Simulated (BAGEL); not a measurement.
# HF/STO-3G (density fitting with qzvpp-jkfit) run of C3H4ClF (SMILES F/C=C/CCl)

What is the vertical singlet–triplet gap of C3H4ClF at HF/STO-3G (density fitting with qzvpp-jkfit)? 

The calculation is run with BAGEL 1.2.2.

## 1. Starting point

The species is C3H4ClF (9 atoms), typed as a singlet with charge 0. SMILES: `F/C=C/CCl`. Geometry: relaxed at GFN2-xTB.

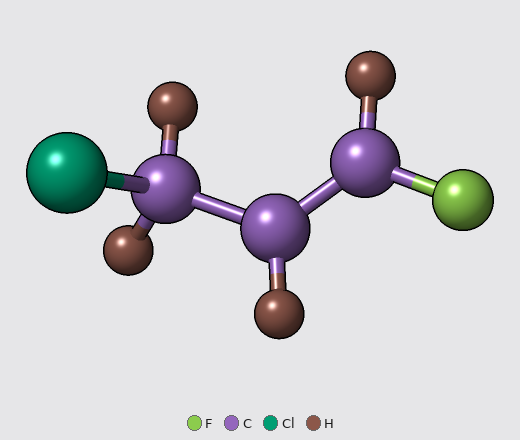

The structure, seen from a chosen angle (fluorine green, carbon purple, chlorine teal, hydrogen brown).

## 2. The energy at HF/STO-3G (density fitting with qzvpp-jkfit)

The input, hf.json:

```json
{ "bagel": [

{
  "title": "molecule",
  "basis": "sto-3g",
  "df_basis": "qzvpp-jkfit",
  "angstrom": true,
  "geometry": [
    { "atom": "F", "xyz": [    1.968590,    1.190880,   -1.165760 ] },
    { "atom": "C", "xyz": [    0.770680,    0.644010,   -0.930220 ] },
    { "atom": "C", "xyz": [    0.515470,   -0.018010,    0.184160 ] },
    { "atom": "C", "xyz": [   -0.807360,   -0.620880,    0.477240 ] },
    { "atom": "Cl", "xyz": [   -1.636440,    0.349640,    1.748780 ] },
    { "atom": "H", "xyz": [    0.084230,    0.800650,   -1.750100 ] },
    { "atom": "H", "xyz": [    1.276460,   -0.100360,    0.946590 ] },
    { "atom": "H", "xyz": [   -0.710600,   -1.626890,    0.883190 ] },
    { "atom": "H", "xyz": [   -1.461030,   -0.619050,   -0.393880 ] }
  ]
},
{
  "title": "hf"
},
{
  "title": "print",
  "file": "orbitals.molden",
  "orbitals": true
}

]}
```

Started as:

```console
$ BAGEL_NUM_THREADS=1 BAGEL hf.json > hf.out
```

The program printed:

```text
* using 1 threads per process

  ===============================================================
  ===============================================================

  *** Geometry ***

  { "atom" : "F", "xyz" : [      3.720096,      2.250437,     -2.202967 ] },
  { "atom" : "C", "xyz" : [      1.456374,      1.217003,     -1.757861 ] },
  { "atom" : "C", "xyz" : [      0.974097,     -0.034034,      0.348012 ] },
  { "atom" : "C", "xyz" : [     -1.525689,     -1.173293,      0.901853 ] },
  { "atom" : "Cl", "xyz" : [     -3.092423,      0.660724,      3.304715 ] },
  { "atom" : "H", "xyz" : [      0.159172,      1.513009,     -3.307210 ] },
  { "atom" : "H", "xyz" : [      2.412160,     -0.189653,      1.788796 ] },
  { "atom" : "H", "xyz" : [     -1.342839,     -3.074377,      1.668987 ] },
  { "atom" : "H", "xyz" : [     -2.760947,     -1.169835,     -0.744325 ] },

  Number of auxiliary basis functions:      502

  Since a DF basis is specified, we compute 2- and 3-index integrals:
    o Being stored without compression. Storage requirement is 0.004 GB

  Number of basis functions:       33
  Number of electrons      :       48

    * METHOD: MOLECULE                             0.46

  *** RHF ***

  === Nuclear Repulsion ===
   201.6042444370

      * DIIS with orbital gradients will be used.

  === RHF iteration (sto-3g) ===
      0       -667.01086779          0.01563720           0.06
      1       -667.10803565          0.00454159           0.06
      2       -667.11532216          0.00100703           0.05
      3       -667.11603460          0.00023964           0.05
      4       -667.11606398          0.00009469           0.05
      5       -667.11607012          0.00001754           0.05
      6       -667.11607033          0.00000421           0.04
      7       -667.11607034          0.00000156           0.03
      8       -667.11607034          0.00000036           0.06
      9       -667.11607034          0.00000009           0.07
     10       -667.11607034          0.00000003           0.07
     11       -667.11607034          0.00000001           0.05
    * SCF iteration converged.

    * Permanent dipole moment:
           (   -0.184016,     0.559636,     0.703126) a.u.

    * METHOD: HF                                   0.88

    * METHOD: PRINT                                0.00

  ===============================================================
```

Run time: 2 s. Hardware: 1 thread of Intel Xeon at 2.50GHz (Skylake/Cascade Lake), shared host; peak memory 0.08 GiB.

## 3. The triplet, same level

The input, input.json:

```json
{ "bagel" : [

{
  "title" : "molecule",
  "basis" : "sto-3g",
  "df_basis" : "qzvpp-jkfit",
  "angstrom" : true,
  "geometry" : [
    { "atom" : "F", "xyz" : [    1.968590,    1.190880,   -1.165760 ] },
    { "atom" : "C", "xyz" : [    0.770680,    0.644010,   -0.930220 ] },
    { "atom" : "C", "xyz" : [    0.515470,   -0.018010,    0.184160 ] },
    { "atom" : "C", "xyz" : [   -0.807360,   -0.620880,    0.477240 ] },
    { "atom" : "Cl", "xyz" : [   -1.636440,    0.349640,    1.748780 ] },
    { "atom" : "H", "xyz" : [    0.084230,    0.800650,   -1.750100 ] },
    { "atom" : "H", "xyz" : [    1.276460,   -0.100360,    0.946590 ] },
    { "atom" : "H", "xyz" : [   -0.710600,   -1.626890,    0.883190 ] },
    { "atom" : "H", "xyz" : [   -1.461030,   -0.619050,   -0.393880 ] }
  ]
},
{ "title" : "uhf", "nopen" : 2 },
{ "title" : "print", "file" : "orbitals.molden", "orbitals" : true }

]}
```

Started as:

```console
$ BAGEL_NUM_THREADS=1 BAGEL input.json > input.out
```

The program printed:

```text
* using 1 threads per process

  ===============================================================
  ===============================================================

  *** Geometry ***

  { "atom" : "F", "xyz" : [      3.720096,      2.250437,     -2.202967 ] },
  { "atom" : "C", "xyz" : [      1.456374,      1.217003,     -1.757861 ] },
  { "atom" : "C", "xyz" : [      0.974097,     -0.034034,      0.348012 ] },
  { "atom" : "C", "xyz" : [     -1.525689,     -1.173293,      0.901853 ] },
  { "atom" : "Cl", "xyz" : [     -3.092423,      0.660724,      3.304715 ] },
  { "atom" : "H", "xyz" : [      0.159172,      1.513009,     -3.307210 ] },
  { "atom" : "H", "xyz" : [      2.412160,     -0.189653,      1.788796 ] },
  { "atom" : "H", "xyz" : [     -1.342839,     -3.074377,      1.668987 ] },
  { "atom" : "H", "xyz" : [     -2.760947,     -1.169835,     -0.744325 ] },

  Number of auxiliary basis functions:      502

  Since a DF basis is specified, we compute 2- and 3-index integrals:
    o Being stored without compression. Storage requirement is 0.004 GB

  Number of basis functions:       33
  Number of electrons      :       48

    * METHOD: MOLECULE                             0.46

  *** Open-shell HF ***

  === Nuclear Repulsion ===
   201.6042444370

      * DIIS with orbital gradients will be used.

  === UHF iteration (sto-3g) ===
      0       -666.82342358          0.02733781           0.09
      1       -666.95244854          0.01082052           0.10
      2       -666.97540327          0.00348577           0.12
      3       -666.98073934          0.00183661           0.12
      4       -666.98338595          0.00057559           0.14
      5       -666.98356232          0.00028515           0.10
      6       -666.98361636          0.00013145           0.10
      7       -666.98363134          0.00004343           0.10
      8       -666.98363365          0.00000619           0.10
      9       -666.98363383          0.00000339           0.10
     10       -666.98363394          0.00000192           0.09
     11       -666.98363398          0.00000095           0.10
     12       -666.98363399          0.00000040           0.11
     13       -666.98363399          0.00000016           0.12
     14       -666.98363399          0.00000005           0.11
     15       -666.98363399          0.00000002           0.11
     16       -666.98363399          0.00000001           0.11
    * SCF iteration converged.

    * S^2 (UHF) is 2.0234

    * Permanent dipole moment:
           (   -0.201361,     0.621420,     0.567133) a.u.

    * METHOD: UHF                                  2.00

    * METHOD: PRINT                                0.01

  ===============================================================
```

Wall time 2.9 s (1 thread of Intel Xeon at 2.50GHz (Skylake/Cascade Lake), shared host); peak memory 0.08 GiB.

## 4. What came out

At HF/STO-3G (density fitting with qzvpp-jkfit):

| quantity | value |
| --- | --- |
| singlet: total energy | -667.11607 Eh |
| singlet: dipole moment | 2.33 D |
| singlet: HOMO energy | -8.53 eV |
| singlet: LUMO energy | 7.21 eV |
| singlet: HOMO–LUMO gap | 15.73 eV |
| triplet: total energy | -666.98363 Eh |
| triplet: dipole moment | 2.20 D |
| triplet: ⟨S²⟩ | 2.023 |
| vertical energy of the triplet above the singlet | 3.604 eV |

In words: At this shape the triplet lies 3.60 eV (348 kJ/mol) above the singlet.
